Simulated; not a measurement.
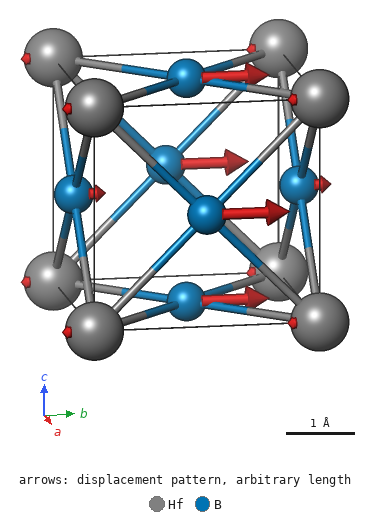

Normal modes of crystalline HfB3 (a generated structure), space group Pm-3m (No. 221), at the zone centre. The optical levels lie at 411i (×3), 477 (×3), 530 (×3) cm⁻¹. One mode is drawn. Displacements are drawn as red arrows; their common scale and sign are arbitrary. The picture is a ball-and-stick view of the cell of the calculation, seen slightly off an axis.

Computed with DFT PBE, scalar-relativistic, plane waves, PAW. (plane-wave cutoff 420 eV; k-point mesh 12 × 12 × 12; occupations fermi dirac; smearing width 0.15 eV; no spin polarisation)

The frequencies depend somewhat on the k-mesh and the smearing.

Q: Which of these frequencies is the drawn mode's?

A: The level at 530 cm⁻¹. This is the T₁u mode (triply degenerate; one member of the set is drawn), the highest optical level (1 lower level is imaginary, so the structure is unstable), infrared-active by symmetry. All motion is along b; the kinetic energy is shared as B 87 %, Hf 13 %. The crystal is a metal, so free carriers screen the infrared response.

The PBE phonon run behind this took 82 s of wall time on one thread (processor not recorded). The program was a development build.
